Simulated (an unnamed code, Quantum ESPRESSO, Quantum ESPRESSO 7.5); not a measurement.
# honeycomb GaP, 1 layer: biaxial strain by an ASE script

Aim: band edges, gap and stiffness of honeycomb GaP, 1 layer under biaxial strain.

Method: plane-wave DFT, PBE, GBRV ultrasoft pseudopotentials (geometry by the unnamed code with PAW datasets; geometry under PBE), in Quantum ESPRESSO 7.5.

**1. The structure**

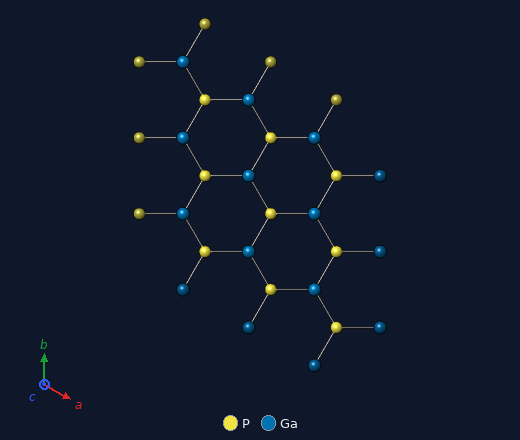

The cell as given, from above (phosphorus yellow, gallium blue). 3×3×1 cells are drawn. Some periodic images of atoms are drawn too.

The cell holds 2 atoms: 1 P and 1 Ga. Cell: a = 3.900 Å, b = 3.900 Å, c = 15.400 Å, α = 90.0°, β = 90.0°, γ = 120.0°. It derives from GaP. Vacuum lies along c.

This sheet is a model structure: its symmetry is held, and its stability is not tested here.

**2. Relaxation with the unnamed code**

A relaxation in the unnamed code fixes the structure of this slab for the runs on it.

Contents of input.yaml:

```yaml
crystal:
  lattice:
    - [3.9, 0.0, 0.0]
    - [-1.95, 3.3774990748, 0.0]
    - [0.0, 0.0, 15.4]
  atoms:
    - { symbol: P, position: [0.6666666667, 0.3333333333, 0.487012987] }
    - { symbol: Ga, position: [0.3333333333, 0.6666666667, 0.512987013] }
kpoints:
  mp_grid: { grid: [12, 12, 1] }
hamiltonian:
  xc: pbe
scf:
  occupations: { method: fermi_dirac, width: 0.05 }
  convergence: { dr2_threshold: 1.0e-08 }
efield:
  axis: 3
  dipole_correction: true
  ramp_position: 0.97
  ramp_width: 0.04
relax:
  f_tol: 0.01
  cell: { fix: [c, alpha, beta] }
output:
  write_potential: true
  write_density: true
  volumetric_format: npy
```

The run is started by

```bash
> dft run input.yaml --threads 2 --pin off --max-ram 4096MiB --backend cpu --events-out ev --progress --plain --runs-dir out
```

Numbers of over 12 decimals in the logs are rounded to 6 here.

Output:

```text
Warning: relax.cell: scf.convergence.dr2_threshold = 1e-8 eV is looser than the 2e-10 eV advised for a relaxation that steers and ends on the stress (1e-10 eV for each atom of the cell: 2). What an SCF threshold leaves in a stress goes as its square root, and in the free energy as the threshold itself, and one threshold admits the most on a small cell: [figures from the program's tests cut] Set scf.convergence.dr2_threshold to 2e-10 eV or tighter. The threshold is an SCF's pass mark: one that does not reach it within its budget of iterations ends unconverged, or closes short of it on a stop that the run arms, and scf.convergence.dr2_threshold's page says what that costs each kind of run
Engine: dft, x86_64-unknown-linux-gnu
Pseudopotentials: kind: paw
Pseudopotential: P, paw, valence charge 5, recommended cutoff 420 eV (normal), P.paw
Pseudopotential: Ga, paw, valence charge 13, recommended cutoff 420 eV (normal), Ga.paw
Functional definition: PBE
  parameter kappa = 0.804
  parameter beta = 0.066725
  exchange = pbe_x(kappa = kappa, mu = beta*pi^2/3)
  correlation = pbe_c(beta = beta)
Crystal: 2 atoms, lattice volume = 202.853 Å³
Basis set: ecut = 420 eV, 4023 PW (Γ), exchange–correlation on 54×54×216 points (8 copies of the dense FFT grid, shifted against one another)
Bands: 13, of which v1, the nominal top of the filled ones, is band 9 counted from 1 (8 counted from 0)
Symmetry: 6 space group operations
Space group: P3m1 (ITA 156), of the structure as read, at distance tolerance 5.9e-5 Å
k-points: 19 of 144 (time reversal used)
Non-local potential: P, projectors of the file, l = 0: 2, l = 1: 2, l = 2: 2
Non-local potential: Ga, projectors of the file, l = 0: 2, l = 1: 2, l = 2: 3, l = 3: 1
PAW form: soft (Blöchl's): semilocal exchange-correlation on the pseudo side does not see the compensation charge
PAW one-centre angular grid: P, 110 points (default); XC on 64 Gauss nodes
PAW one-centre angular grid: Ga, 590 points (default); XC on 64 Gauss nodes
Initial density: superposition of atomic densities (neutral atoms: chi_scale 0, normalization atom), corrected by the library's trained network
Initial wavefunctions: pseudopotential atomic-orbital guess
Functional: x = pbe(κ = 0.804, μ = 0.219515), c = pbe(β = 0.066725)
SCF iter   1: F=—  HF=-4538.690936 eV  |F-HF|=—  |Δ(HF+E_count)|=         —  Δρ=1.71e-3  dr2=9.78e-3  ethr=1.77e-3  p=0.063 e·Å  D=5.60e-2 V/Å  ΔV_dip=-0.86 eV  dr2_dipole=2.46e-4  V_vac-E_F(+/−)=3.94/4.81 eV  ⟨swp⟩=7.6  Hψ=1833  notcnv=0
efield: sawtooth ramp at fractional position 0.9700 (set: `efield.ramp_position`, or a place that a band, a saddle search or an elastic batch's reference lends), width 0.0400; the density the first Hamiltonian is built on has a dipole p = 0.063 e·Å; the dipole correction subtracts the counter field D = 5.60e-2 V/Å, which shifts the + side's vacuum level by -0.86 eV against the − side's; the planar-averaged density in the ramp window peaks in size at 6.9e-5 e/Å³
preconditioner: auto → none  [insulator: Δε(μ)=1.603 eV  Ē_g=14.678 eV  σ=0.050 eV  W_gap=1.00  n_scr=8 (ndim 8)  ℏωp=11.1 eV  f_vac=0.703  D(μ)=0.00/eV (n_scr^D=0)  ε∞_Penn≈1.6]
SCF iter   2: F=—  HF=-4538.690113 eV  |F-HF|=—  |Δ(HF+E_count)|=   8.23e-4  Δρ=8.46e-4  dr2=4.43e-3  ethr=5.44e-5  p=0.051 e·Å  D=4.55e-2 V/Å  ΔV_dip=-0.70 eV  dr2_dipole=6.53e-4  V_vac-E_F(+/−)=4.10/4.80 eV  ⟨swp⟩=2.9  Hψ=654  notcnv=0
SCF iter   3: F=—  HF=-4538.689914 eV  |F-HF|=—  |Δ(HF+E_count)|=   2.00e-4  Δρ=4.81e-4  dr2=1.76e-3  ethr=2.46e-5  p=0.065 e·Å  D=5.79e-2 V/Å  ΔV_dip=-0.89 eV  dr2_dipole=3.28e-4  V_vac-E_F(+/−)=4.01/4.90 eV  ⟨swp⟩=3.4  Hψ=532  notcnv=0
SCF iter   4: F=—  HF=-4538.689845 eV  |F-HF|=—  |Δ(HF+E_count)|=   6.88e-5  Δρ=2.25e-4  dr2=1.84e-4  ethr=9.79e-6  p=0.060 e·Å  D=5.34e-2 V/Å  ΔV_dip=-0.82 eV  dr2_dipole=1.28e-5  V_vac-E_F(+/−)=4.06/4.88 eV  ⟨swp⟩=2.1  Hψ=361  notcnv=0
SCF iter   5: F=—  HF=-4538.689926 eV  |F-HF|=—  |Δ(HF+E_count)|=   8.09e-5  Δρ=8.32e-5  dr2=2.13e-5  ethr=1.02e-6  p=0.059 e·Å  D=5.28e-2 V/Å  ΔV_dip=-0.81 eV  dr2_dipole=1.90e-6  V_vac-E_F(+/−)=4.08/4.89 eV  ⟨swp⟩=2.7  Hψ=476  notcnv=0
SCF iter   6: F=—  HF=-4538.689962 eV  |F-HF|=—  |Δ(HF+E_count)|=   3.60e-5  Δρ=1.66e-5  dr2=5.69e-7  ethr=1.18e-7  p=0.059 e·Å  D=5.24e-2 V/Å  ΔV_dip=-0.81 eV  dr2_dipole=1.38e-8  V_vac-E_F(+/−)=4.09/4.89 eV  ⟨swp⟩=2.1  Hψ=342  notcnv=0
SCF iter   7: F=—  HF=-4538.689980 eV  |F-HF|=—  |Δ(HF+E_count)|=   1.83e-5  Δρ=3.88e-6  dr2=2.33e-8  ethr=3.16e-9  p=0.059 e·Å  D=5.24e-2 V/Å  ΔV_dip=-0.81 eV  dr2_dipole=3.84e-10  V_vac-E_F(+/−)=4.09/4.89 eV  ⟨swp⟩=3.3  Hψ=512  notcnv=0
SCF iter   8: F=-4538.689980 eV  HF=-4538.689980 eV  |F-HF|=9.64e-9  |Δ(HF+E_count)|=   5.04e-9  Δρ=1.01e-6  dr2=1.15e-9  ethr=5.56e-11  p=0.059 e·Å  D=5.24e-2 V/Å  ΔV_dip=-0.81 eV  dr2_dipole=1.00e-12  V_vac-E_F(+/−)=4.09/4.89 eV  ⟨swp⟩=9.1  Hψ=1488  notcnv=0
SCF 1 converged in 8 iterations: F = -4538.689980 eV  dr2 = 1.15e-9
  greatest PAW one-centre occupation: 0.995 electrons in one spin orbital (limit 2), on the Ga atom at site 1 (counted from 0), in its partial waves of l = 2
relax step   1: F+E_penalty+E_count = -4538.68998035 eV  Δ(F+E_penalty+E_count) = +0.000e0 eV  max|allowed force component| = 2.706e-2 eV/Å  Δτ_max = 0.0000 Å  P = -0.051 GPa  Ω = 202.853 Å³  fix = [c, alpha, beta]  reactions: c -0.008 GPa  (8 SCF iters, accepted)
Crystal: 2 atoms, lattice volume = 202.676 Å³
Initial density: handed on by an earlier stage of this run
Initial wavefunctions: those handed on with the density
iter 1 solved again at ethr=6.07e-8 eV; its pass at ethr=3.10e-3 eV (dr2=1.09e-5 eV) is discarded
SCF iter   1: F=—  HF=-4538.690126 eV  |F-HF|=—  |Δ(HF+E_count)|=         —  Δρ=8.07e-5  dr2=1.19e-5  ethr=6.07e-8  p=0.059 e·Å  D=5.24e-2 V/Å  ΔV_dip=-0.81 eV  dr2_dipole=5.98e-7  V_vac-E_F(+/−)=4.09/4.89 eV  ⟨swp⟩=3.3  Hψ=1852  notcnv=0
efield: sawtooth ramp at fractional position 0.9700 (set: `efield.ramp_position`, or a place that a band, a saddle search or an elastic batch's reference lends), width 0.0400; the density the first Hamiltonian is built on has a dipole p = 0.059 e·Å; the dipole correction subtracts the counter field D = 5.24e-2 V/Å, which shifts the + side's vacuum level by -0.81 eV against the − side's; the planar-averaged density in the ramp window peaks in size at 5.8e-6 e/Å³
preconditioner: auto → none  [insulator: Δε(μ)=1.652 eV  Ē_g=14.653 eV  σ=0.050 eV  W_gap=1.00  n_scr=8 (ndim 8)  ℏωp=11.1 eV  f_vac=0.701  D(μ)=0.00/eV (n_scr^D=0)  ε∞_Penn≈1.6]
[...]
SCF iter   1: F=—  HF=-4538.690278 eV  |F-HF|=—  |Δ(HF+E_count)|=         —  Δρ=2.10e-4  dr2=6.80e-5  ethr=3.68e-7  p=0.058 e·Å  D=5.19e-2 V/Å  ΔV_dip=-0.80 eV  dr2_dipole=8.25e-6  V_vac-E_F(+/−)=4.09/4.89 eV  ⟨swp⟩=3.4  Hψ=1813  notcnv=0
efield: sawtooth ramp at fractional position 0.9700 (set: `efield.ramp_position`, or a place that a band, a saddle search or an elastic batch's reference lends), width 0.0400; the density the first Hamiltonian is built on has a dipole p = 0.058 e·Å; the dipole correction subtracts the counter field D = 5.19e-2 V/Å, which shifts the + side's vacuum level by -0.80 eV against the − side's; the planar-averaged density in the ramp window peaks in size at 5.7e-6 e/Å³
preconditioner: auto → none  [insulator: Δε(μ)=1.639 eV  Ē_g=14.664 eV  σ=0.050 eV  W_gap=1.00  n_scr=8 (ndim 8)  ℏωp=11.1 eV  f_vac=0.701  D(μ)=0.00/eV (n_scr^D=0)  ε∞_Penn≈1.6]
SCF iter   2: F=—  HF=-4538.690272 eV  |F-HF|=—  |Δ(HF+E_count)|=   6.09e-6  Δρ=1.05e-4  dr2=2.87e-5  ethr=3.68e-7  p=0.056 e·Å  D=5.00e-2 V/Å  ΔV_dip=-0.77 eV  dr2_dipole=3.99e-6  V_vac-E_F(+/−)=4.11/4.88 eV  ⟨swp⟩=2.4  Hψ=358  notcnv=0
SCF iter   3: F=—  HF=-4538.690269 eV  |F-HF|=—  |Δ(HF+E_count)|=   3.32e-6  Δρ=6.19e-5  dr2=1.17e-5  ethr=1.60e-7  p=0.057 e·Å  D=5.10e-2 V/Å  ΔV_dip=-0.79 eV  dr2_dipole=2.53e-6  V_vac-E_F(+/−)=4.10/4.88 eV  ⟨swp⟩=2.9  Hψ=420  notcnv=0
SCF iter   4: F=—  HF=-4538.690266 eV  |F-HF|=—  |Δ(HF+E_count)|=   2.74e-6  Δρ=3.01e-5  dr2=1.26e-6  ethr=6.49e-8  p=0.057 e·Å  D=5.06e-2 V/Å  ΔV_dip=-0.78 eV  dr2_dipole=1.68e-7  V_vac-E_F(+/−)=4.10/4.88 eV  ⟨swp⟩=2.0  Hψ=285  notcnv=0
SCF iter   5: F=—  HF=-4538.690282 eV  |F-HF|=—  |Δ(HF+E_count)|=   1.63e-5  Δρ=9.36e-6  dr2=1.16e-7  ethr=7.00e-9  p=0.057 e·Å  D=5.05e-2 V/Å  ΔV_dip=-0.78 eV  dr2_dipole=1.40e-8  V_vac-E_F(+/−)=4.10/4.88 eV  ⟨swp⟩=2.9  Hψ=417  notcnv=0
SCF iter   6: F=-4538.690282 eV  HF=-4538.690282 eV  |F-HF|=4.04e-10  |Δ(HF+E_count)|=   2.68e-8  Δρ=1.79e-6  dr2=3.97e-9  ethr=5.56e-11  p=0.056 e·Å  D=5.04e-2 V/Å  ΔV_dip=-0.78 eV  dr2_dipole=1.85e-10  V_vac-E_F(+/−)=4.10/4.88 eV  ⟨swp⟩=8.9  Hψ=1828  notcnv=0
SCF 3 converged in 6 iterations: F = -4538.690282 eV  dr2 = 3.97e-9
relax step   3: F+E_penalty+E_count = -4538.69028210 eV  Δ(F+E_penalty+E_count) = -1.348e-4 eV  max|allowed force component| = 5.154e-4 eV/Å  Δτ_max = 0.0064 Å  P = -0.002 GPa  Ω = 202.604 Å³  energy of the carried Pulay correction = +1.187e-5 eV  fix = [c, alpha, beta]  reactions: c +0.000 GPa  (6 SCF iters, accepted)
Initial wavefunctions: pseudopotential atomic-orbital guess (no wavefunctions were taken with the density)
iter 1 solved again at ethr=8.90e-7 eV; its pass at ethr=3.10e-3 eV (dr2=1.60e-4 eV) is discarded
SCF iter   1: F=—  HF=-4538.690246 eV  |F-HF|=—  |Δ(HF+E_count)|=         —  Δρ=2.13e-6  dr2=5.59e-9  ethr=8.90e-7  p=0.056 e·Å  D=5.04e-2 V/Å  ΔV_dip=-0.78 eV  dr2_dipole=1.84e-10  V_vac-E_F(+/−)=4.10/4.88 eV  ⟨swp⟩=3.9  Hψ=2567  notcnv=0
efield: sawtooth ramp at fractional position 0.9700 (set: `efield.ramp_position`, or a place that a band, a saddle search or an elastic batch's reference lends), width 0.0400; the density the first Hamiltonian is built on has a dipole p = 0.056 e·Å; the dipole correction subtracts the counter field D = 5.04e-2 V/Å, which shifts the + side's vacuum level by -0.78 eV against the − side's; the planar-averaged density in the ramp window peaks in size at 5.7e-6 e/Å³
eigensolver tolerance schedule: the retry pair's looser diagonalisation over-reported the residual by 28656.46 of it (diagonalisation noise at an unbounded share of the residual, at the tolerance the schedule requests for it); recorded, not acted on — ethr = c·dr2/N_el stays at c = 1.0e-1
preconditioner: auto → none  [insulator: Δε(μ)=1.637 eV  Ē_g=14.669 eV  σ=0.050 eV  W_gap=1.00  n_scr=8 (ndim 8)  ℏωp=11.1 eV  f_vac=0.701  D(μ)=0.00/eV (n_scr^D=0)  ε∞_Penn≈1.6]
SCF iter   2: F=—  HF=-4538.690270 eV  |F-HF|=—  |Δ(HF+E_count)|=   2.36e-5  Δρ=1.02e-6  dr2=1.85e-9  ethr=3.10e-11  p=0.056 e·Å  D=5.04e-2 V/Å  ΔV_dip=-0.78 eV  dr2_dipole=1.76e-10  V_vac-E_F(+/−)=4.10/4.88 eV  ⟨swp⟩=13.7  Hψ=2128  notcnv=0
SCF iter   3: F=-4538.690270 eV  HF=-4538.690270 eV  |F-HF|=4.38e-10  |Δ(HF+E_count)|=  6.25e-10  Δρ=6.15e-7  dr2=9.98e-10  ethr=1.03e-11  p=0.056 e·Å  D=5.04e-2 V/Å  ΔV_dip=-0.78 eV  dr2_dipole=1.63e-10  V_vac-E_F(+/−)=4.10/4.88 eV  ⟨swp⟩=6.2  Hψ=1453  notcnv=0
SCF 4 converged in 3 iterations: F = -4538.690270 eV  dr2 = 9.98e-10
relax step   4: F+E_penalty+E_count = -4538.69026973 eV  Δ(F+E_penalty+E_count) = +1.237e-5 eV  max|allowed force component| = 5.233e-4 eV/Å  Δτ_max = 0.0000 Å  P = -0.002 GPa  Ω = 202.604 Å³  fix = [c, alpha, beta]  reactions: c -0.000 GPa  stress off target by 2.25e-3 GPa on what of the cell is left free  SCF on the basis re-selected at this cell (its energy is not comparable with the rows above)  (3 SCF iters)
basis re-selected at this cell: Δ(F+E_penalty+E_count) = +1.237e-5 eV, ΔP = -0.000 GPa vs the last step (what re-selecting the basis moved, of the pressure what is left beyond the Pulay correction that the steps carried, after the strain that the cell walked since its last selection, with what the two solves' SCF thresholds leave and, on support functions, any second-order correction that the steps lacked; it is no m [...]
SCF converged after 3 iterations
Free energy (F): -4538.690270 eV
Harris-Foulkes:  -4538.690270 eV  (|F-HF|=4.38e-10)
Internal energy: -4538.690270 eV  (E = F + TS)
E sigma→0 (E₀):  -4538.690270 eV
Fermi energy:    -2.089421 eV
Dipole field:    D = 0.050425 V/Å  (p = 0.056459 e·Å, saw-weighted, corrected)
Work function:   Φ+ = 4.1048 eV   Φ− = 4.8814 eV
Levels:          The Fermi level and band energies are counted from a zero that moves with the ramp; work functions are not
--- Per-component energies (eV) ---
  E_band       = -232.045322
  E_kinetic    = 183.908804
  E_local      = -6562.318986  (includes V_loc(G=0)·N_el)
  E_nonlocal   = 457.987294
  E_hartree    = 3111.357621
  E_xc         = -129.412212
  E_vxc        = -117.010404  (∫ρ·V_xc dr)
  E_paw        = -2557.248041  (= ΣΔE_a)
  E_vpaw       = -417.113018  (= ΣTr[D̂ρ^β])
  E_aug_tail   = -0.000111  (compensation charges beyond the density's cutoff)
  E_efield     = 0.001423  (sawtooth field / dipole correction)
  E_vefield    = -0.214154  (∫n·V_field dr)
  E_ewald      = 957.033939
  E_smearing   = -0.000000  (= −TS)
  E_closure    = -0.000000  (closes the sum)
  Σ components = -4538.690270   (vs F -4538.690270, Δ=0.00e0)
--- Forces (eV/Å), atoms counted from 1 ---
  atom   1  P      0.00000000     0.00000000     0.00053450
  atom   2  Ga     0.00000000    -0.00000000    -0.00051209
  max |Σ_I F_I| component: 2.24e-5 eV/Å
--- Stress (GPa, compression-positive) ---
       -0.002248       0.000000      -0.000000
        0.000000      -0.002248      -0.000000
        0.000000      -0.000000      -0.000091
  P = ⅓ Tr σ = -0.0015 GPa (-0.015 kbar)
--- Band table (eV; the first three rows and the last of 19) ---
  k-point 0: bands = [... 5 lower, -13.9350, -5.2025, -3.4099, -3.4099, -1.2979, 0.8653, 1.8951, 1.8951]
  k-point 1: bands = [... 5 lower, -13.8643, -5.1738, -4.0889, -3.5476, -0.7119, 0.9471, 1.8372, 2.1806]
  k-point 2: bands = [... 5 lower, -13.6548, -5.6089, -4.6878, -3.8771, -0.1351, 1.0463, 2.1593, 2.6864]
  k-point 18: bands = [... 5 lower, -11.9033, -9.1214, -6.5234, -2.9351, -0.7454, 2.8183, 3.2032, 4.7091]
--- Relaxed structure (3 steps of the walk, 3 accepted, 1 SCFs on fresh bases) ---
  F+E_penalty+E_count = -4538.69026973 eV   max|allowed force component| = 5.233e-4 eV/Å   (the final SCF, on the basis selected at the relaxed cell)
  cell:  # Å, volume = 202.6043 Å³
    - [3.897613, 0, 0]
    - [-1.948806, 3.375432, 0]
    - [0, 0, 15.4]
  atoms:
    - { symbol: P, position: [0.666667, 0.333333, 0.487569] }
    - { symbol: Ga, position: [0.333333, 0.666667, 0.512431] }
```

The job ended after 5.5 s (2 threads of Intel Xeon 6975P-C (Granite Rapids), shared host; peak memory 0.47 GiB).

The steps of the relaxation:

```tsv
step	energy less that of the first step (eV)	largest force component (eV/Å)	pressure (GPa)	volume (Å³)
1	0.0000	0.0271	-0.05	202.85
2	-0.0002	0.0188	-0.03	202.68
3	-0.0003	0.0005	0.00	202.60
4*	-0.0003	0.0005	0.00	202.60
```

Relaxation steps marked * repeat the geometry before them on a plane-wave basis chosen anew for their cell, so energy and pressure can jump there.

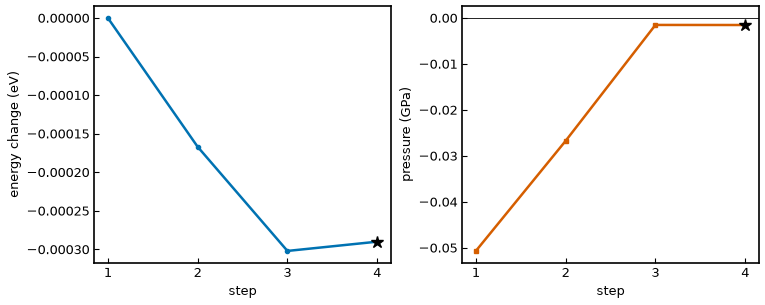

Energy and pressure along the relaxation. Stars mark steps on a basis chosen anew.

```tsv
cell as run	before	after	change
a (Å)	3.900	3.898	-0.1 %
b (Å)	3.900	3.898	-0.1 %
```

Final coordinates:

```cif
data_structure
_symmetry_space_group_name_H-M 'P 1'
_symmetry_Int_Tables_number 1
_cell_length_a 3.8976
_cell_length_b 3.8976
_cell_length_c 15.4000
_cell_angle_alpha 90.000
_cell_angle_beta 90.000
_cell_angle_gamma 120.000
_cell_volume 202.60
loop_
_atom_site_label
_atom_site_type_symbol
_atom_site_fract_x
_atom_site_fract_y
_atom_site_fract_z
_atom_site_occupancy
P1 P 0.66667 0.33333 0.48757 1
Ga2 Ga 0.33333 0.66667 0.51243 1
```

Read from the output:

* free energy: -4538.6903 eV
* Fermi energy: -2.089 eV
* gap by band count: 1.637 eV
* symmetry operations: 6
* dipole along the normal: 0.05646 e·Å
* vacuum level at the upper face over a Fermi level inside the gap: 4.105 eV
* vacuum level at the lower face over a Fermi level inside the gap: 4.881 eV

(Part 1 of 2 ends here.)

[Logs are printed without paths, hosts, clocks, repeated set-up lines and the standing remarks that a program may print on its own settings, such as how far it seeks lower states.]

[Hosts, paths, dates, database ids (printed as entryN), source tags and the programs' standing remarks are cut or masked in the printed files.]

[Maps of the electrostatic potential energy from the unnamed code leave out the sawtooth potential of an applied field or a dipole correction, so their vacuum need not be flat; planar profiles and work functions include it.]
